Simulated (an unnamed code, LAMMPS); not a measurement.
# Glassy 69SiO2-9K2O-9ZnO-12BaO (mol %) (89 atoms) in motion, part 3 of 3

How do the atoms of glassy 69SiO2-9K2O-9ZnO-12BaO (mol %) (89 atoms) move, and what local order do they keep?

unnamed code; Kohn-Sham DFT, revPBE, PAW (set soft_2), plane waves.

The cell: 22 Si, 6 K, 3 Zn, 4 Ba and 54 O. The quench rate of 10 K/ps is many orders above laboratory rates. The starting topology of bonds comes from the classical model. Sampling is at Γ alone, for a cell whose shortest periodic width is 11 Å. The levels lack spin–orbit coupling.

So far, density (g/cm³): step 4 (distances and neighbours late in the run) 2.97.

## (5) Single point at the last frame

The last frame is solved again with fuller output, to read the electronic structure of a thermally displaced geometry.

input.yaml

```yaml
crystal:
  lattice:
    - [11.12561, 0.0, 0.0]
    - [0.0, 11.12561, 0.0]
    - [0.0, 0.0, 11.12561]
  atoms:
    - { symbol: Si, position: [0.80719, 0.17937, 0.48994] }
    - { symbol: Si, position: [0.64379, 0.93226, 0.22357] }
    - { symbol: Si, position: [0.56687, 0.60974, 0.50151] }
    - { symbol: Si, position: [0.3857, 0.38008, 0.09033] }
    - { symbol: Si, position: [0.82081, 0.34441, 0.72942] }
    - { symbol: Si, position: [0.54664, 0.04861, 0.46405] }
    - { symbol: Si, position: [0.88365, 0.80977, 0.18564] }
    - { symbol: Si, position: [0.55477, 0.84956, 0.65401] }
    - { symbol: Si, position: [0.97363, 0.59447, 0.66751] }
    - { symbol: Si, position: [0.20098, 0.20782, 0.95289] }
    - { symbol: Si, position: [0.28462, 0.61747, 0.45528] }
    - { symbol: Si, position: [0.21964, 0.38931, 0.31967] }
    - { symbol: Si, position: [0.13162, 0.81723, 0.29928] }
    - { symbol: Si, position: [0.30019, 0.16868, 0.48032] }
    - { symbol: Si, position: [0.71741, 0.93347, 0.84911] }
    - { symbol: Si, position: [0.41526, 0.59484, 0.91937] }
    - { symbol: Si, position: [0.3363, 0.30685, 0.71518] }
    - { symbol: Si, position: [0.49932, 0.84565, 0.00712] }
    - { symbol: Si, position: [0.94648, 0.3148, 0.97952] }
    - { symbol: Si, position: [0.23667, 0.57469, 0.72013] }
    - { symbol: Si, position: [0.97762, 0.8242, 0.79543] }
    - { symbol: Si, position: [0.56426, 0.44457, 0.74104] }
    - { symbol: K, position: [0.32089, 0.017, 0.18929] }
    - { symbol: K, position: [0.52082, 0.16722, 0.91927] }
    - { symbol: K, position: [0.51638, 0.60809, 0.21905] }
    - { symbol: K, position: [0.81966, 0.84365, 0.49956] }
    - { symbol: K, position: [0.69019, 0.28631, 0.20457] }
    - { symbol: K, position: [0.99585, 0.13869, 0.27646] }
    - { symbol: Zn, position: [0.81399, 0.06249, 0.04478] }
    - { symbol: Zn, position: [0.06157, 0.99723, 0.53358] }
    - { symbol: Zn, position: [0.09171, 0.921, 0.04048] }
    - { symbol: Ba, position: [0.26838, 0.94809, 0.76242] }
    - { symbol: Ba, position: [0.90025, 0.49025, 0.38365] }
    - { symbol: Ba, position: [0.76245, 0.60677, 0.93702] }
    - { symbol: Ba, position: [0.09062, 0.59824, 0.05469] }
    - { symbol: O, position: [0.89087, 0.2863, 0.8446] }
    - { symbol: O, position: [0.75173, 0.83033, 0.24938] }
    - { symbol: O, position: [0.26212, 0.64987, 0.59776] }
    - { symbol: O, position: [0.53578, 0.85845, 0.155] }
    - { symbol: O, position: [0.83674, 0.25925, 0.3742] }
    - { symbol: O, position: [0.57637, 0.95091, 0.35698] }
    - { symbol: O, position: [0.52672, 0.38289, 0.06788] }
    - { symbol: O, position: [0.54612, 0.5049, 0.60804] }
    - { symbol: O, position: [0.13233, 0.94407, 0.36935] }
    - { symbol: O, position: [0.1599, 0.07095, 0.96108] }
    - { symbol: O, position: [0.90876, 0.69782, 0.74807] }
    - { symbol: O, position: [0.42965, 0.63929, 0.4296] }
    - { symbol: O, position: [0.10326, 0.43861, 0.2511] }
    - { symbol: O, position: [0.249, 0.47129, 0.44274] }
    - { symbol: O, position: [0.93403, 0.93974, 0.134] }
    - { symbol: O, position: [0.09298, 0.58736, 0.75597] }
    - { symbol: O, position: [0.6973, 0.39724, 0.79061] }
    - { symbol: O, position: [0.63591, 0.83726, 0.93377] }
    - { symbol: O, position: [0.67195, 0.05171, 0.15047] }
    - { symbol: O, position: [0.52976, 0.54272, 0.84812] }
    - { symbol: O, position: [0.18566, 0.82772, 0.15935] }
    - { symbol: O, position: [0.99902, 0.6192, 0.53069] }
    - { symbol: O, position: [0.71762, 0.06896, 0.88856] }
    - { symbol: O, position: [0.89503, 0.21724, 0.06741] }
    - { symbol: O, position: [0.03763, 0.89138, 0.68078] }
    - { symbol: O, position: [0.27839, 0.21188, 0.81368] }
    - { symbol: O, position: [0.29955, 0.25475, 0.0569] }
    - { symbol: O, position: [0.33879, 0.40996, 0.23616] }
    - { symbol: O, position: [0.08188, 0.81112, 0.90073] }
    - { symbol: O, position: [0.45988, 0.70396, 0.0055] }
    - { symbol: O, position: [0.68749, 0.90216, 0.70672] }
    - { symbol: O, position: [0.85773, 0.88869, 0.85919] }
    - { symbol: O, position: [0.45948, 0.81494, 0.75232] }
    - { symbol: O, position: [0.48106, 0.32189, 0.74881] }
    - { symbol: O, position: [0.30652, 0.64387, 0.8323] }
    - { symbol: O, position: [0.34759, 0.26984, 0.57809] }
    - { symbol: O, position: [0.42641, 0.12476, 0.41305] }
    - { symbol: O, position: [0.66435, 0.12503, 0.48819] }
    - { symbol: O, position: [0.4008, 0.94597, 0.96398] }
    - { symbol: O, position: [0.66212, 0.57343, 0.40241] }
    - { symbol: O, position: [0.21002, 0.70052, 0.36003] }
    - { symbol: O, position: [0.22015, 0.24421, 0.36975] }
    - { symbol: O, position: [0.80628, 0.25375, 0.62134] }
    - { symbol: O, position: [0.3385, 0.49802, 0.00656] }
    - { symbol: O, position: [0.60141, 0.73877, 0.56367] }
    - { symbol: O, position: [0.09855, 0.30983, 0.96959] }
    - { symbol: O, position: [0.98031, 0.76846, 0.29471] }
    - { symbol: O, position: [0.91331, 0.44519, 0.02525] }
    - { symbol: O, position: [0.88413, 0.69788, 0.09207] }
    - { symbol: O, position: [0.26798, 0.42898, 0.71273] }
    - { symbol: O, position: [0.90167, 0.06604, 0.48728] }
    - { symbol: O, position: [0.50542, 0.9634, 0.57446] }
    - { symbol: O, position: [0.88989, 0.47091, 0.67588] }
    - { symbol: O, position: [0.22905, 0.06199, 0.55441] }
kpoints:
  mp_grid: { grid: [1, 1, 1] }
hamiltonian:
  xc: revpbe
scf:
  occupations: { method: fermi_dirac, width: 0.05 }
output:
  forces: true
  stress: true
  populations: true
  dos:
    method: { smearing: { sigma: 0.15 } }
    de: 0.1
    projected: { site_lists: { Ba: [Ba], K: [K], O: [O], Si: [Si], Zn: [Zn] } }
  eigenvalues: true
  write_density: true
  write_potential: true
  volumetric_format: npy
```

The run is started by

```
dft run input.yaml --threads 4 --pin off --max-ram 8192MiB --backend cpu --events-out ev --progress --plain --runs-dir out
```

Numbers of over 12 decimals in the logs are rounded to 6 here.

Log:

```text
[...]
Crystal: 89 atoms, lattice volume = 1377.119 Å³
Basis set: ecut = 420 eV, 26961 PW (Γ), exchange–correlation on 150×150×150 points (8 copies of the dense FFT grid, shifted against one another)
Bands: 360, of which v1, the nominal top of the filled ones, is band 271 counted from 1 (270 counted from 0)
Symmetry: 1 space group operations
[...]
k-points: 1
[...]
SCF iter   1: F=—  HF=-87882.303946 eV  |F-HF|=—  |Δ(HF+E_count)|=         —  Δρ=3.41e-3  dr2=1.62e-1  ethr=1.77e-3  ⟨swp⟩=6.0  Hψ=1662  notcnv=0  defer=74
[...]
SCF iter  10: F=-87882.297330 eV  HF=-87882.297330 eV  |F-HF|=2.13e-8  |Δ(HF+E_count)|=   2.16e-8  Δρ=1.00e-6  dr2=1.61e-8  ethr=1.85e-11  ⟨swp⟩=21.0  Hψ=3715  notcnv=0
SCF 1 converged in 10 iterations: F = -87882.297330 eV  dr2 = 1.61e-8
[...]
SCF converged after 10 iterations
Free energy (F): -87882.297330 eV
[...]
Internal energy: -87882.297330 eV  (E = F + TS)
E sigma→0 (E₀):  -87882.297330 eV
Fermi energy:    5.843590 eV
[...]
--- Forces (eV/Å), atoms counted from 1 ---
  atom   1  Si     0.13682581    -1.21788545     0.17523926
  atom   2  Si    -1.10728243    -0.53019750     1.20083262
  atom   3  Si    -1.07864243     0.58511067    -0.78627795
  atom   4  Si    -1.28863269    -0.14862744     1.15708782
  atom   5  Si     2.26745807     1.09041199     0.77768777
  atom   6  Si    -0.89923363    -0.94940061    -1.42635189
  atom   7  Si     1.33591030    -0.14360219    -0.01267844
  atom   8  Si     0.65865616    -0.44220144     0.58839080
  atom   9  Si     0.43266067    -0.94700334    -0.41220758
  atom  10  Si     0.70632337     0.29593832    -0.49663032
  atom  11  Si    -0.12407069    -0.92223585    -0.34257793
  atom  12  Si    -0.15956217     0.25573924     0.78209118
  atom  13  Si    -0.80356602    -0.51766590     0.00729555
  atom  14  Si    -1.01074412     0.14522239    -0.13444805
[...]
atom  88  O     -0.60134205    -1.05427837     0.64888980
  atom  89  O      0.23504248     1.44017798    -0.48144231
  max |Σ_I F_I| component: 3.14e-5 eV/Å
--- Stress (GPa, compression-positive) ---
        0.857577      -0.302027       0.566199
       -0.302026       1.062518       1.907941
        0.566200       1.907942       1.241461
  P = ⅓ Tr σ = 1.0539 GPa (10.539 kbar)
--- Band table (eV) ---
[...]
--- Löwdin populations: 89 sites ---
  site symbol       q [e]
     0     Si      2.3390
     1     Si      2.3238
     2     Si      2.3145
[...]
88      O      6.9902
  spilling = 0.012164 (of n_electrons = 542.000000)
```

Elapsed: 21 s, on 4 threads of Arm Neoverse V2, shared host; peak memory 1.8 GiB; 79 s of CPU time.

Read from the output:

```
free energy                                      : -87882.2973 eV
free energy per atom                             : -987.4415 eV/atom
SCF cycles                                       : 10
pressure                                         : 1.054 GPa
r.m.s. force component                           : 0.7347 eV/Å
longest force                                    : 3.643 eV/Å
Fermi energy                                     : 5.844 eV
gap (highest filled to lowest empty level) : 3.614 eV
spilling of the projection                       : 0.01216
```

Length of the force by element:

| element | coordination | atoms | mean length of the force (eV/Å) | spread | least | most |
| --- | --- | --- | --- | --- | --- | --- |
| Ba | all | 4 | 0.516 | 0.225 | 0.176 | 0.739 |
| K | all | 6 | 0.392 | 0.190 | 0.141 | 0.701 |
| O | all | 54 | 1.14 | 0.636 | 0.242 | 3.64 |
| Si | all | 22 | 1.40 | 0.524 | 0.804 | 2.63 |
| Zn | all | 3 | 0.453 | 0.123 | 0.306 | 0.607 |

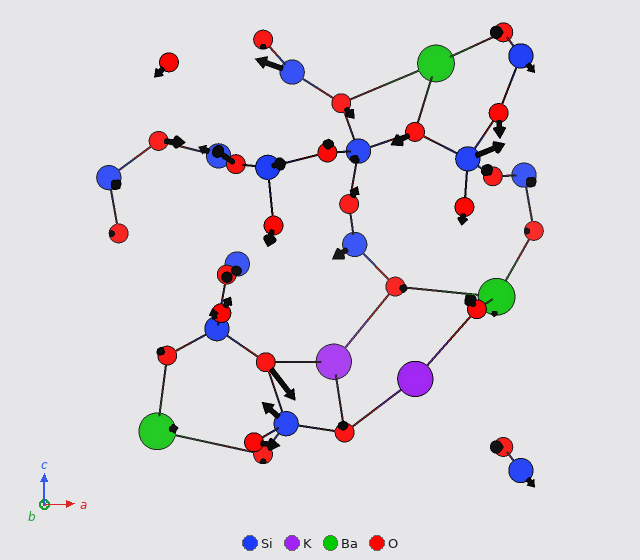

Forces as arrows; the longest in the cell is 3.64 eV/Å. Drawn is a slice 4 Å thick, seen along the normal of the ac plane. Bonds to atoms that aren't drawn are left out.

Löwdin charges by element (they lack the spilled electrons, 0.074 e an atom on average):

| element | coordination | atoms | mean charge (e) | spread | least | most |
| --- | --- | --- | --- | --- | --- | --- |
| Ba | all | 4 | 1.86 | 0.0175 | 1.84 | 1.88 |
| K | all | 6 | 0.855 | 0.0129 | 0.835 | 0.875 |
| O | all | 54 | -0.881 | 0.0898 | -1.06 | -0.773 |
| Si | all | 22 | 1.69 | 0.0514 | 1.60 | 1.77 |
| Zn | all | 3 | 1.49 | 0.0031 | 1.49 | 1.50 |

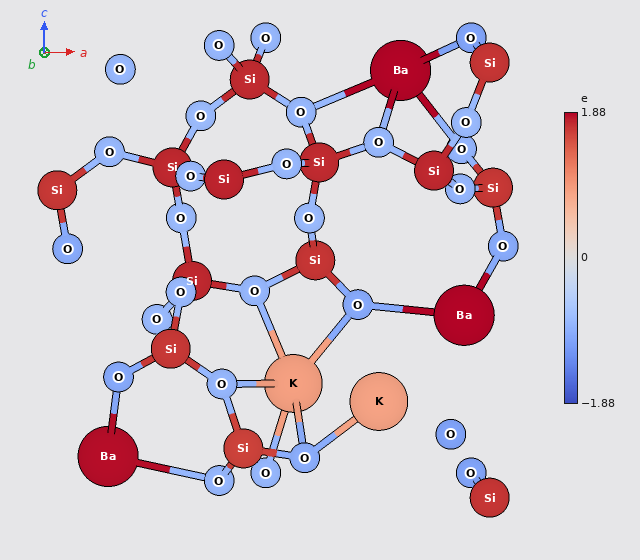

Atoms coloured by Löwdin charge. Drawn is a slice 5 Å thick, seen along the normal of the ac plane. Bonds to atoms that aren't drawn are left out.

Density of states as counts of states in windows of 1 eV (from the Fermi level), total and the larger projections:

| from (eV) | to (eV) | total | O p | Si p | Zn d |
| --- | --- | --- | --- | --- | --- |
| -10 | -9 | 15.4 | 10.8 | 1.9 | 0.0 |
| -9 | -8 | 18.1 | 13.4 | 2.9 | 0.1 |
| -8 | -7 | 30.5 | 20.1 | 4.2 | 4.5 |
| -7 | -6 | 44.0 | 22.6 | 2.5 | 16.3 |
| -6 | -5 | 56.3 | 43.8 | 3.6 | 4.8 |
| -5 | -4 | 60.6 | 53.5 | 2.0 | 1.6 |
| -4 | -3 | 58.3 | 53.2 | 1.3 | 1.3 |
| -3 | -2 | 49.5 | 45.6 | 1.0 | 1.1 |
| -2 | -1 | 3.2 | 3.1 | 0.1 | 0.0 |
| -1 | 1 | 0.0 | 0.0 | 0.0 | 0.0 |
| 1 | 2 | 1.9 | 0.1 | 0.0 | 0.0 |
| 2 | 3 | 1.6 | 0.2 | 0.1 | 0.0 |
| 3 | 4 | 17.0 | 1.6 | 2.0 | 0.0 |
| 4 | 5 | 30.3 | 2.4 | 5.6 | 0.0 |

Between -26 and -10 eV lie 186 more states.

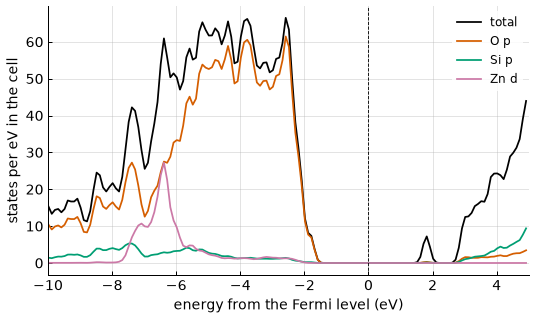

Total and projected density of states, with the broadening of the input.

The levels nearest the highest filled one (over half full), pooled over k-points and spins:

| level less the highest filled one (eV) | occupation |
| --- | --- |
| -0.524 | 2 |
| -0.451 | 2 |
| -0.366 | 2 |
| -0.326 | 2 |
| -0.264 | 2 |
| 0 | 2 |
| 3.61 | 0 |
| 4.75 | 0 |
| 4.89 | 0 |
| 5.07 | 0 |
| 5.17 | 0 |
| 5.33 | 0 |

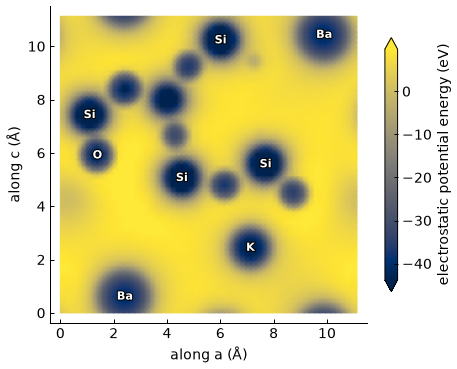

Electrostatic potential energy in the ac plane at fractional y = 0.607, with atoms of Si and K and Ba and O within 0.2 Å of it. With pseudopotentials it is smooth inside the atoms' cores, unlike the true potential. The map starts off the cell's origin, so that atoms lie inside it.

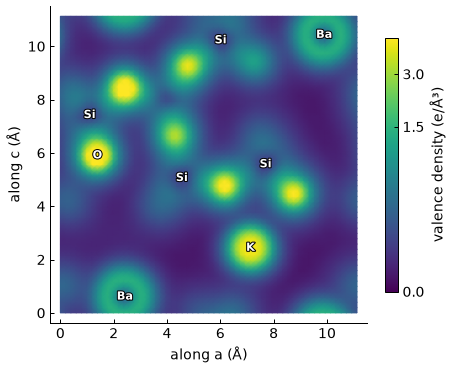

Valence density in the ac plane at fractional y = 0.607, with atoms of Si and K and Ba and O within 0.2 Å of it. It is the smooth field of the valence electrons, not physical close to the nuclei. The map starts off the cell's origin, so that atoms lie inside it. The colour scale is stretched toward low values.

Mean Löwdin charges: Ba +1.86, K +0.85, O -0.88, Si +1.69, Zn +1.49 e (they miss 1.2 % of the electrons, so they add up to more than the cell's charge).

Local excerpt of 13 atoms (numbers count through the whole input) about O85, which bears the longest force; x, y, z are measured from there.

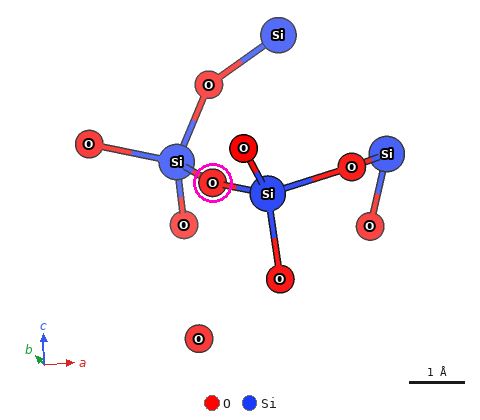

The atoms of the table, within 3.4 Å (arrows a, b, c point along x, y, z); some may hide others; the central atom is ringed.

| atom | x | y | z | distance (Å) | bonds | Löwdin charge (e) | Fx | Fy | Fz (eV/Å) |
| --- | --- | --- | --- | --- | --- | --- | --- | --- | --- |
| O85 | 0.00 | 0.00 | 0.00 | 0.00 | 2 | -0.80 | -1.19 | 3.36 | 0.73 |
| Si17 | 0.76 | -1.36 | 0.03 | 1.56 | 4 | 1.77 | 0.87 | -1.41 | 0.39 |
| Si20 | -0.35 | 1.62 | 0.08 | 1.66 | 4 | 1.75 | -0.82 | 0.00 | 0.37 |
| O71 | 0.89 | -1.77 | -1.50 | 2.48 | 2 | -0.79 | -0.41 | -1.26 | -1.08 |
| O61 | 0.12 | -2.42 | 1.12 | 2.67 | 4 | -0.83 | -0.37 | 0.32 | 0.63 |
| O51 | -1.95 | 1.76 | 0.48 | 2.67 | 2 | -0.82 | 1.46 | -1.11 | 0.00 |
| O69 | 2.37 | -1.19 | 0.40 | 2.68 | 3 | -0.81 | 0.13 | 0.88 | 0.58 |
| O70 | 0.43 | 2.39 | 1.33 | 2.77 | 2 | -0.77 | -0.13 | -0.97 | -0.49 |
| O38 | -0.07 | 2.46 | -1.28 | 2.77 | 2 | -0.78 | 0.16 | -0.04 | 0.18 |
| O49 | -0.21 | 0.47 | -3.00 | 3.05 | 2 | -0.80 | 0.09 | 1.03 | -0.29 |
| Si22 | 3.30 | 0.17 | 0.31 | 3.32 | 4 | 1.74 | -0.25 | -0.65 | -0.41 |
| Si16 | 1.64 | 1.85 | 2.30 | 3.37 | 4 | 1.74 | -2.05 | 0.62 | 0.71 |
| O43 | 3.09 | 0.84 | -1.16 | 3.41 | 2 | -0.78 | 0.38 | -0.18 | 0.83 |

The column of bonds counts only the pairs O-Si within 2.16 Å, O-K within 3.15 Å, O-Ba within 3.29 Å, O-Zn within 2.48 Å; other neighbours, such as metal atoms beside each other in a compound, aren't counted, and periodic images can show an atom twice.

## (6) What came out

```json
{
  "mean temperature, second half": "352.4 K",
  "temperature swing, second half": "22.64 K",
  "free energy per atom": "-987.4415 eV/atom",
  "pressure": "1.054 GPa",
  "r.m.s. force component": "0.7347 eV/Å",
  "gap (highest filled to lowest empty level)": "3.614 eV",
  "wall time of the 2 DFT runs": "26 min"
}
```

**Reading.** Over the second half of 199 fs the temperature averages 352 K with swings of 23 K r.m.s. The mean temperature of 352 K lies well off the 300 K of the input, so the thermostat hasn't yet brought the run to equilibrium. The run spans 0.20 ps, too short for its means to be equilibrium values. Counting bonds to Si alone, not to Zn, 63 % of the oxygens join two of these atoms and 37 % one. The highest filled and lowest empty levels differ by 3.61 eV (at Γ alone); a semilocal functional tends to put such gaps too low. In a disordered cell it changes from sample to sample, and tail or defect levels can set it.

What to keep in mind: The pressure of a single frame lacks the kinetic term, about 0.31 GPa here.

[Logs are printed without paths, hosts, clocks, repeated set-up lines and the standing remarks that a program may print on its own settings, such as how far it seeks lower states.]

[Hosts, paths, dates, database ids (printed as entryN), source tags and the programs' standing remarks are cut or masked in the printed files.]
